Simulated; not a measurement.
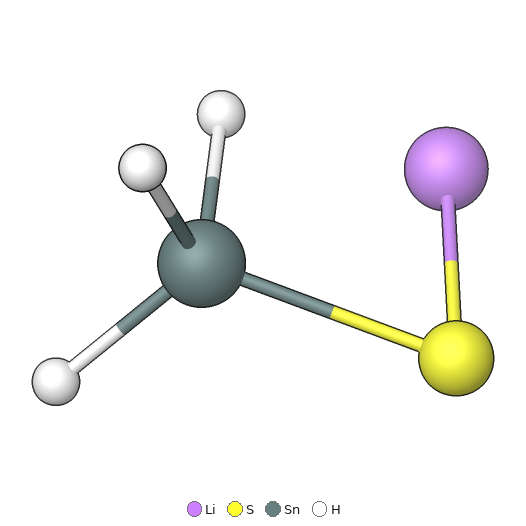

Computed geometry: PBE0-D4/def2-TZVP optimisation. No frequency run is at hand to confirm it as a minimum. Level of theory: RKS PBE0-D4/def2-TZVPP, core potentials on Sn.

What is the HOMO energy (Kohn–Sham orbital)?

Answer. −6.12 eV.

Give the HOMO–LUMO gap at this level.

Answer. 4.92 eV.

The PBE0-D4/def2-TZVPP run behind this (6 atoms in its input) took 1.4 s of wall time on 2 threads of AMD EPYC 9R14. The host was shared with other jobs. The program was a development build.
